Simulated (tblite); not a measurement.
## Run report: C5H3F3OS, molecular dynamics

System: C5H3F3OS, SMILES Oc1ccc(C(F)(F)F)s1.
Method: GFN2-xTB Langevin dynamics, gas phase (tblite 0.8.0).

It belongs to a series of runs on one base structure; here: H on C replaced by CF3.

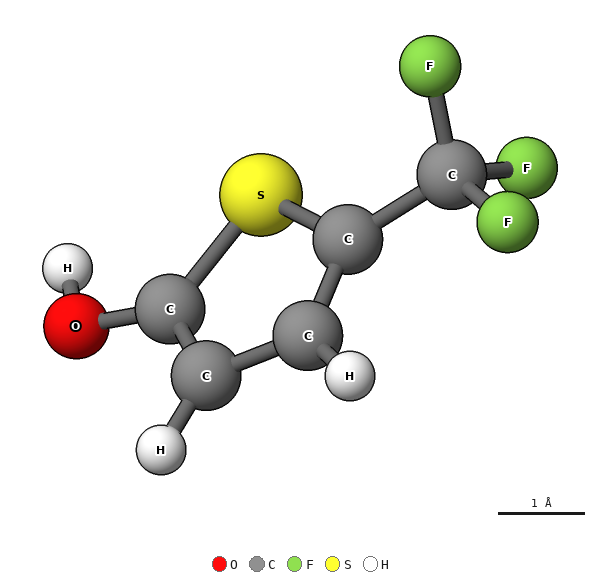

Figure 1. The input geometry (ball-and-stick view, seen at a tilt). Bond lengths as drawn: C–C 1.36 to 1.48 Å, C–F 1.34 to 1.35 Å, C–H 1.07 Å, C–O 1.34 Å, C–S 1.73 to 1.74 Å and H–O 0.96 Å.

Results in brief:

| quantity | value |
| --- | --- |
| outcome | finished |
| mean temperature over the second half | 375 K |
| trajectory | 41 frames kept, 1000 fs |
| hardware | 1 CPU thread, shared host |
| wall time | 47 s |
| peak memory | 0.18 GiB |

Input:
```
{"job": {"kind": "md", "xc": "GFN2-xTB", "basis": "xTB", "temperature": 400, "steps": 2000, "every": 50}, "charge": 0, "multiplicity": 1}
O      3.058837     0.125580     0.771328
C      1.751652    -0.031850     0.531722
C      1.134625    -1.203242     0.203144
C     -0.251323    -1.047133     0.012610
C     -0.673944     0.234653     0.196211
C     -2.056589     0.756649     0.076727
F     -2.514347     1.308135     1.217670
F     -2.923273    -0.211822    -0.250810
F     -2.180866     1.713564    -0.863695
S      0.630892     1.297389     0.613282
H      3.273867     1.041320     0.984595
H      1.661450    -2.132758     0.105043
H     -0.915372    -1.849998    -0.251331
```

The first line tells a small driver script what to run in tblite; the rest is the geometry in Å.

Run as:
```bash
OMP_NUM_THREADS=1 python <driver script> task.json out
```

Log:
```
t/fs     T/K      E/eV
    0.0   333.4   -918.00847
   25.0   280.5   -917.59375
   50.0   211.9   -917.46820
   75.0   250.2   -917.58358
  100.0   279.3   -917.68621
  125.0   329.9   -917.73937
  150.0   282.2   -917.61688
  175.0   277.5   -917.54774
  200.0   341.8   -917.51348
  225.0   380.7   -917.57306
  250.0   291.6   -917.55549
  275.0   343.6   -917.54202
  300.0   316.7   -917.42266
  325.0   361.8   -917.28548
  350.0   492.2   -917.47368
  375.0   392.5   -917.40318
  400.0   375.3   -917.48703
  425.0   386.7   -917.40334
  450.0   387.2   -917.32701
  475.0   305.8   -917.40568
  500.0   409.7   -917.48461
  525.0   489.5   -917.53915
  550.0   320.4   -917.30021
  575.0   393.6   -917.45256
  600.0   429.3   -917.57167
  625.0   508.1   -917.54651
  650.0   358.8   -917.37605
  675.0   238.0   -917.26146
  700.0   541.5   -917.58576
  725.0   449.1   -917.26893
  750.0   415.1   -917.41835
  775.0   402.2   -917.45595
  800.0   286.5   -917.49145
  825.0   264.6   -917.47736
  850.0   305.6   -917.52668
  875.0   335.7   -917.50167
  900.0   382.9   -917.33536
  925.0   370.6   -917.66378
  950.0   316.5   -917.68118
  975.0   228.3   -917.44803
 1000.0   433.8   -917.60492
```

Trajectory as extended XYZ (Å, eV, eV/Å), 16 of the 41 frames kept, from step=0 to step=40:
```
13
Properties=species:S:1:pos:R:3:forces:R:3 step=0 time_fs=0.0 energy=-918.00847 temperature=333.4
O     3.0588    0.1256    0.7713   -0.0037   0.0027   0.0002
C     1.7517   -0.0319    0.5317    0.0008   0.0016  -0.0012
C     1.1346   -1.2032    0.2031    0.0025   0.0007   0.0032
C    -0.2513   -1.0471    0.0126    0.0059  -0.0016  -0.0027
C    -0.6739    0.2347    0.1962    0.0006  -0.0035   0.0009
C    -2.0566    0.7566    0.0767   -0.0015   0.0001  -0.0005
F    -2.5143    1.3081    1.2177   -0.0016   0.0015  -0.0003
F    -2.9233   -0.2118   -0.2508   -0.0027  -0.0004  -0.0004
F    -2.1809    1.7136   -0.8637   -0.0029   0.0021   0.0002
S     0.6309    1.2974    0.6133    0.0058  -0.0037   0.0002
H     3.2739    1.0413    0.9846    0.0013  -0.0005   0.0003
H     1.6614   -2.1328    0.1050   -0.0055  -0.0003  -0.0010
H    -0.9154   -1.8500   -0.2513    0.0012   0.0013   0.0012
13
Properties=species:S:1:pos:R:3:forces:R:3 step=3 time_fs=75.0 energy=-917.58358 temperature=250.2
O     3.0133    0.0944    0.7443    0.2106   1.2284   0.7780
C     1.6701   -0.0256    0.5883    0.9820   0.7246   0.2413
C     1.0515   -1.1561    0.1675   -1.9565   1.2136   0.3229
C    -0.3778   -0.9796    0.0429    1.8487  -0.9784   0.3726
C    -0.7860    0.2520    0.4260    0.0734   0.5378  -0.7425
C    -2.1338    0.7521    0.1194   -0.7287   1.0005  -0.6900
F    -2.7210    1.4313    1.1191    0.1946   0.1357  -0.3232
F    -2.9516   -0.2529   -0.1735   -0.1790  -0.1582  -0.0927
F    -2.2246    1.6086   -1.0359    0.3878  -1.0098   1.6636
S     0.5488    1.3029    0.8332    0.0310  -0.3410  -0.0608
H     3.3984    0.9231    1.2170   -1.3660  -1.5900  -1.0093
H     1.5122   -2.0694    0.0105    0.7783  -1.1887  -0.2966
H    -0.9671   -1.8531   -0.1853   -0.2762   0.4254  -0.1633
13
Properties=species:S:1:pos:R:3:forces:R:3 step=5 time_fs=125.0 energy=-917.73937 temperature=329.9
O     2.9261    0.0619    1.1015    1.1666  -0.2949   0.2120
C     1.6826   -0.0858    0.7410   -2.1463  -0.6533  -0.9900
C     1.0806   -1.2113    0.2003    0.0232  -0.0896   0.5228
C    -0.3152   -1.0611   -0.0421    0.8441   1.6311   0.3493
C    -0.7711    0.2114    0.2685    1.2516  -0.3873  -0.2364
C    -2.0747    0.8033   -0.0405   -1.6316   0.1271   1.8542
F    -2.6578    1.5045    1.0470    0.8958  -0.4916  -0.7295
F    -3.0158   -0.1504   -0.2523    0.5070   0.3017  -0.5236
F    -2.1022    1.6991   -1.0122    0.0433  -0.1069  -0.4758
S     0.5404    1.2432    0.8563   -0.5250  -0.6551  -0.1478
H     3.1612    0.9875    1.1536    0.2103   0.3784   0.1639
H     1.6200   -2.1590    0.0743   -0.3644   0.6903   0.0166
H    -0.9279   -1.7768   -0.5276   -0.2746  -0.4499  -0.0157
13
Properties=species:S:1:pos:R:3:forces:R:3 step=8 time_fs=200.0 energy=-917.51348 temperature=341.8
O     2.8287    0.0942    1.1722   -0.7243   1.0554   0.8495
C     1.5366   -0.0614    0.8211   -0.0003  -0.3935  -0.1611
C     0.9635   -1.1943    0.3199   -0.2842  -0.9597  -0.1448
C    -0.4207   -1.0413   -0.0224    2.5063   0.8830   0.6651
C    -0.7977    0.2239    0.1716    0.9812   0.9139   0.5364
C    -2.1235    0.7447   -0.0072   -0.1392   1.3789   0.6552
F    -2.4824    1.3352    1.1327   -0.6208   0.9772   1.1468
F    -3.0653   -0.1071   -0.2349   -1.2151  -1.7992  -0.6777
F    -2.2365    1.6808   -0.9434    0.0569   0.7204  -0.8066
S     0.4104    1.3038    0.9474   -0.3903  -1.7465  -1.0449
H     2.8302    0.8975    1.7577    0.5330  -0.8856  -0.6469
H     1.4108   -2.1941    0.1922    0.1159   1.0224   0.2232
H    -1.0422   -1.7707   -0.4086   -0.8192  -1.1667  -0.5942
13
Properties=species:S:1:pos:R:3:forces:R:3 step=11 time_fs=275.0 energy=-917.54202 temperature=343.6
O     2.6116    0.0009    1.5190    1.7661   2.1976   1.3869
C     1.4244   -0.0787    0.9753   -0.0092  -0.4754   0.0630
C     0.9203   -1.2608    0.5146   -0.4472   0.7808   0.1653
C    -0.4159   -1.0255    0.1684    0.2710  -1.4558  -0.6811
C    -0.8835    0.2077    0.2829   -0.9327   1.6689  -0.0470
C    -2.3179    0.6355   -0.0321    1.1078  -1.0767   0.2172
F    -2.7984    1.2214    1.0639   -0.7295   0.2746  -0.2143
F    -3.1644   -0.4215   -0.3625    1.1008   1.2075   0.4929
F    -2.3495    1.4779   -1.0640   -0.3971   0.1764   0.0876
S     0.3699    1.3046    0.9077   -0.8740  -0.8566  -0.3512
H     2.7736    0.9147    1.9550   -0.2270  -1.7634  -0.8944
H     1.4033   -2.2190    0.4638    0.0937   0.2866   0.1155
H    -1.0219   -1.7748   -0.2425   -0.7227  -0.9644  -0.3405
13
Properties=species:S:1:pos:R:3:forces:R:3 step=13 time_fs=325.0 energy=-917.28548 temperature=361.8
O     2.4985    0.0931    1.6988    1.8037   1.1424   0.0377
C     1.3758   -0.1303    1.0332    0.9069   3.6318   1.3648
C     0.9360   -1.2421    0.5144   -1.9616  -2.7451  -0.4440
C    -0.4872   -1.1519    0.3050    1.2612   1.4475  -0.3051
C    -1.0074    0.1222    0.4500    0.0667  -1.6649   0.1896
C    -2.3709    0.5036    0.0627   -1.2499   0.8151  -0.8204
F    -3.1948    1.2554    0.9275    1.5175  -1.2351  -1.1328
F    -3.0730   -0.6169   -0.2607    0.2016   1.1293   0.1788
F    -2.2902    1.2998   -1.0980   -0.4713  -0.8622   1.2318
S     0.1770    1.1831    1.0160    0.7502   0.7131   0.4853
H     2.9224    1.0214    1.6803   -1.1927  -1.5882  -0.1817
H     1.5321   -2.1617    0.4492   -0.5601   0.5849  -0.0277
H    -1.0153   -1.9416   -0.0914   -1.0721  -1.3687  -0.5763
13
Properties=species:S:1:pos:R:3:forces:R:3 step=16 time_fs=400.0 energy=-917.48703 temperature=375.3
O     2.5304    0.2879    1.6076   -1.1072   1.6522   0.1801
C     1.2592   -0.0747    1.3443   -0.8841  -1.8256  -1.0052
C     0.7791   -1.3295    0.8954    1.5633   0.9332   0.9439
C    -0.5754   -1.3512    0.5624    1.1044   2.8601   0.1773
C    -1.0963   -0.0614    0.5737    0.2494  -1.4764   0.6823
C    -2.3931    0.3466    0.0979   -2.4337  -1.0702  -0.4257
F    -3.2295    0.9999    0.9110    0.2960   0.5477   0.8229
F    -3.1721   -0.7537   -0.2267    0.6899   0.1169  -0.0918
F    -2.3788    1.0798   -1.0052    0.3750   0.4442  -0.7165
S    -0.0658    1.0697    1.3285    0.8746   0.2957  -0.0812
H     2.4761    1.2930    1.6844    0.6183  -1.5638   0.0221
H     1.4062   -2.2146    0.7878   -0.1473   0.5152   0.2338
H    -0.9958   -2.2045    0.1846   -1.1987  -1.4292  -0.7420
13
Properties=species:S:1:pos:R:3:forces:R:3 step=19 time_fs=475.0 energy=-917.40568 temperature=305.8
O     2.4531    0.0984    1.9536    1.6281   0.3998   0.4560
C     1.2779   -0.1740    1.4450   -0.7020   2.0685   0.8768
C     0.9337   -1.3407    0.9250   -0.9124  -1.8568  -1.4706
C    -0.4616   -1.3794    0.5980    0.6992   2.4153   1.2029
C    -1.1573   -0.2114    0.9326    0.2143  -2.0799  -1.3797
C    -2.5904    0.0248    0.3845    1.5485   0.5339   1.8770
F    -3.1973    0.8686    1.2506   -0.4670  -0.0322  -0.2236
F    -3.4028   -1.0475    0.2636    0.9020   0.6485  -0.1675
F    -2.4759    0.6835   -0.7647   -0.5533  -0.1968  -0.5480
S    -0.0519    0.9997    1.5135   -0.2059  -0.3918   0.0917
H     2.5458    0.8721    2.5346   -0.4145  -0.1254  -0.3486
H     1.7190   -2.0667    0.6470   -0.9847   0.2523   0.4554
H    -0.9884   -2.2068    0.2974   -0.7525  -1.6354  -0.8218
13
Properties=species:S:1:pos:R:3:forces:R:3 step=21 time_fs=525.0 energy=-917.53915 temperature=489.5
O     2.4393    0.1009    1.9448    0.8238   1.5906   0.5917
C     1.2195   -0.2087    1.5219    0.8812  -0.0395  -0.2520
C     0.9472   -1.3536    0.8450   -1.4880   0.0059  -0.4313
C    -0.4190   -1.3281    0.4860   -1.0096  -1.5525  -1.1975
C    -1.1510   -0.2012    0.7408    0.3703  -0.4711   1.1928
C    -2.6178    0.0404    0.5242    0.5813   0.0017  -0.8748
F    -3.2893    0.8333    1.3871    0.8165  -0.1291  -0.7751
F    -3.2970   -1.1163    0.5356    0.0531   0.2011  -0.3777
F    -2.6970    0.5778   -0.7755   -0.7034  -0.3571   1.3807
S    -0.1390    0.8364    1.6895   -0.1891   0.9403   0.1778
H     2.6022    1.0806    2.1022   -0.4797  -1.4145  -0.1615
H     1.5503   -2.1850    0.5141    0.2229   0.4524   0.4615
H    -0.8449   -2.2083   -0.0321    0.1206   0.7716   0.2654
13
Properties=species:S:1:pos:R:3:forces:R:3 step=24 time_fs=600.0 energy=-917.57167 temperature=429.3
O     2.3589    0.0609    1.9994   -2.2618  -0.1497  -0.4814
C     1.1083   -0.2310    1.4588    1.3335   1.5299   1.2908
C     0.8032   -1.2238    0.6261    0.1050  -0.5800  -0.8360
C    -0.5277   -1.1464    0.1646    0.2023  -2.2000  -0.2333
C    -1.2558   -0.1798    0.7531   -0.3413   0.0046   0.2992
C    -2.7199   -0.1477    0.5147    0.1910   0.0553  -1.3510
F    -3.4167    0.6546    1.2629   -0.4028   1.1799   0.4440
F    -3.3350   -1.3360    0.6711    0.4480  -0.1564  -0.3520
F    -2.9155    0.2142   -0.8326   -0.2208  -0.3131   1.2259
S    -0.2812    0.8018    1.8031    0.0113  -0.1317  -0.1268
H     2.1345    0.7869    2.5897    0.6846   0.1379   0.2747
H     1.5567   -1.9441    0.3874   -0.0888  -0.2517  -0.3728
H    -0.9779   -1.9721   -0.4186    0.3398   0.8751   0.2186
13
Properties=species:S:1:pos:R:3:forces:R:3 step=27 time_fs=675.0 energy=-917.26146 temperature=238.0
O     2.0355    0.0996    2.3397   -0.2712  -0.9190  -1.3535
C     0.9356   -0.1231    1.5558    1.0311  -1.5729  -1.4925
C     0.8109   -1.0314    0.4358   -0.0282   1.6769   1.5476
C    -0.4968   -0.9911   -0.1199   -0.3417   0.5822   2.7826
C    -1.3268   -0.1297    0.6586   -0.0103  -2.0059  -1.6903
C    -2.8363   -0.2210    0.4247    0.7026   1.3657   0.5547
F    -3.4061    0.6884    1.2471   -0.4257  -0.1036  -0.3202
F    -3.4511   -1.4016    0.7355    0.7983   0.8472  -0.7023
F    -3.1598    0.1481   -0.8655    0.0680  -0.7548   1.2250
S    -0.4811    0.7329    1.9450   -1.4135  -0.7413  -1.2386
H     1.8836    0.8008    2.9634   -0.1758   0.4000   0.3769
H     1.6284   -1.6508    0.0747   -0.3492   0.3990   0.2431
H    -0.9265   -1.7646   -0.7650    0.4157   0.8266   0.0675
13
Properties=species:S:1:pos:R:3:forces:R:3 step=29 time_fs=725.0 energy=-917.26893 temperature=449.1
O     2.0780    0.1021    2.1662    0.9742   0.6265   1.2765
C     0.9399   -0.0577    1.5611   -1.7956  -0.6929  -1.3039
C     0.9050   -0.8127    0.4364   -1.2847  -0.5455  -0.5692
C    -0.3490   -1.0489   -0.1678   -1.2570   2.4363   1.5721
C    -1.3020   -0.2164    0.4747    1.4871  -0.7038   0.3456
C    -2.7454    0.0047    0.3564   -1.5606  -0.7912   0.7406
F    -3.2811    0.9834    1.1482    0.8215  -0.6286  -0.0320
F    -3.4127   -1.1648    0.7502    0.1822   0.7043  -0.2254
F    -3.2501    0.2970   -0.8270    0.2983  -0.1873  -0.8326
S    -0.6831    0.4831    1.9998    0.7439  -0.1776  -1.1702
H     1.8940    0.1016    3.1014    0.4025   0.2989   0.7992
H     1.7752   -1.2525    0.0750    1.2002  -0.5886  -0.4822
H    -0.5005   -1.7140   -0.9924   -0.2119   0.2494  -0.1184
13
Properties=species:S:1:pos:R:3:forces:R:3 step=32 time_fs=800.0 energy=-917.49145 temperature=286.5
O     2.0090   -0.1571    2.2162    0.8709  -1.2300  -1.1749
C     0.9088   -0.2472    1.4838   -0.0452   0.2404  -0.6230
C     0.8236   -0.7551    0.2160   -0.9320  -0.6884  -0.1105
C    -0.5267   -0.8781   -0.2388    0.3143  -0.8070  -0.0869
C    -1.4426   -0.4337    0.6479    0.0678   1.7005   2.1394
C    -2.8729   -0.0070    0.4601    1.1603   0.5628  -0.9021
F    -3.2345    1.1894    0.9991    0.5807  -0.4711  -0.2022
F    -3.8064   -0.8363    0.8639   -0.3808  -0.6768  -0.0787
F    -2.9319    0.1537   -0.8922   -1.0942   0.0178   0.0650
S    -0.6189    0.2973    2.0723   -0.8268  -0.5363  -0.4982
H     2.0443    0.4886    2.8875   -0.3693   1.1212   1.1008
H     1.6162   -1.1645   -0.3776    0.2548   0.0937   0.2190
H    -0.8466   -1.4865   -1.0913    0.3996   0.6733   0.1525
13
Properties=species:S:1:pos:R:3:forces:R:3 step=35 time_fs=875.0 energy=-917.50167 temperature=335.7
O     2.0475   -0.2215    2.2275    0.3921  -0.7814  -0.7693
C     0.8795   -0.4120    1.6133    0.1356   0.6771   0.6297
C     0.7438   -0.9939    0.4206   -0.7034  -1.0718  -1.6175
C    -0.6202   -0.8462   -0.0995    2.1526  -1.0533   0.7590
C    -1.4225   -0.1531    0.7315    0.6434   0.0228   0.2233
C    -2.8552    0.1130    0.5047    0.8137  -0.1565   0.0915
F    -3.2551    1.3194    0.8493   -0.3013   0.8707   0.6089
F    -3.5752   -0.7782    1.1581   -1.0992  -0.6388   0.7770
F    -3.1802   -0.0110   -0.7640   -0.1924  -0.2290  -1.2764
S    -0.6078    0.2163    2.2036   -0.5079   1.2036   0.8345
H     1.9603    0.1937    3.0623   -0.1924   0.6012   1.2249
H     1.6389   -1.5585    0.0845   -1.2079   0.5654  -0.4637
H    -1.0304   -1.4309   -0.8758    0.0670  -0.0099  -1.0218
13
Properties=species:S:1:pos:R:3:forces:R:3 step=37 time_fs=925.0 energy=-917.66378 temperature=370.6
O     1.9222   -0.2766    2.2852    1.4403   0.0582   1.0147
C     0.8228   -0.5064    1.6179   -0.5668  -0.0474  -1.2541
C     0.6820   -1.0918    0.3846    0.0404   0.2215   0.3818
C    -0.6298   -0.9956   -0.1436    1.3547  -1.3045  -1.0563
C    -1.4184   -0.3412    0.7282   -0.6854   0.2087  -0.4171
C    -2.8143    0.0147    0.6335   -1.8713   0.6750   0.1400
F    -3.0883    1.3230    1.0112    0.3238  -0.9212  -0.5256
F    -3.5886   -0.7069    1.5008    0.0898   0.1065  -0.5027
F    -3.3301   -0.1508   -0.6034    0.1225   0.0891   0.6260
S    -0.6397    0.1677    2.1456   -0.5362   0.6852   1.1886
H     1.7577    0.2478    3.0912    0.0983  -0.2681  -0.3205
H     1.5384   -1.5064   -0.0744    0.3281  -0.4113  -0.5250
H    -0.8559   -1.4979   -1.1206   -0.1382   0.9083   1.2502
13
Properties=species:S:1:pos:R:3:forces:R:3 step=40 time_fs=1000.0 energy=-917.60492 temperature=433.8
O     1.9545   -0.5507    2.3918   -1.4249   0.4285  -1.2133
C     0.8272   -0.5311    1.5689    1.8291  -0.8610   0.3197
C     0.7151   -1.2184    0.3684   -0.1284   0.9351   1.1692
C    -0.5616   -1.0570   -0.1296   -3.0158  -1.2466  -1.6589
C    -1.4464   -0.3885    0.6800    1.7745   0.1452   0.1752
C    -2.8548   -0.1048    0.5415   -1.2409   0.9388   0.1450
F    -3.1619    1.1307    1.0678    0.0432  -0.5907  -0.2927
F    -3.6345   -0.9723    1.2111   -0.1186  -0.1107   0.1319
F    -3.3302   -0.0983   -0.7097    0.2227  -0.0174  -0.0713
S    -0.6239    0.2322    2.0792   -0.1192  -0.0047   0.0616
H     1.9892    0.2982    2.8502    0.1072  -0.1737   0.1876
H     1.4681   -1.7686   -0.1221    0.6082  -0.2410  -0.1205
H    -1.0820   -1.5698   -1.0217    1.4629   0.7981   1.1664
```

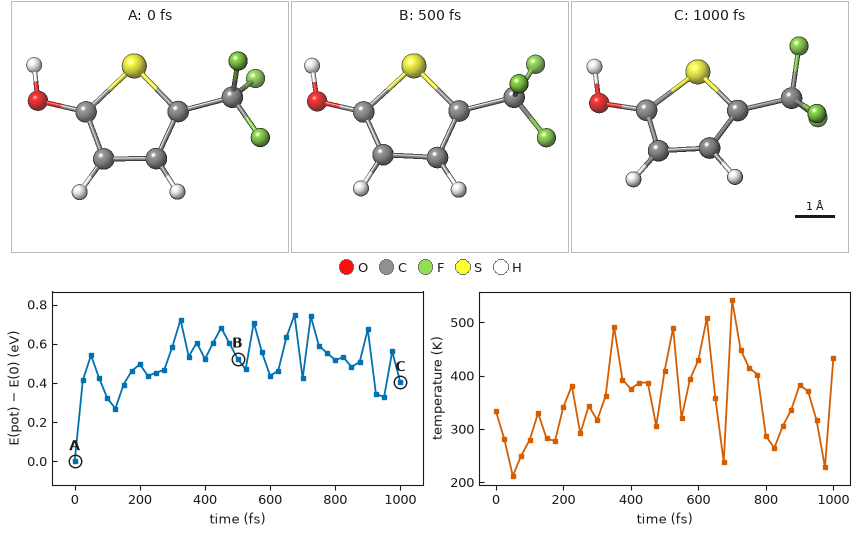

Figure 2. Frames of the molecular dynamics (ball-and-stick, seen at a tilt) above the curves, on which the letters mark them. The trajectory kept here has 41 frames over 1000 fs. The temperature starts at 333 K, ranges from 212 to 542 K and averages 375 K over the second half. The potential energy ends 0.404 eV above its first value. After an unweighted best fit of the last frame on the first, the root-mean-square displacement is 0.81 Å, and F8 has moved furthest (1.62 Å).

Hardware used: one thread of Intel Xeon at 2.5 GHz. The machine was shared with other jobs.
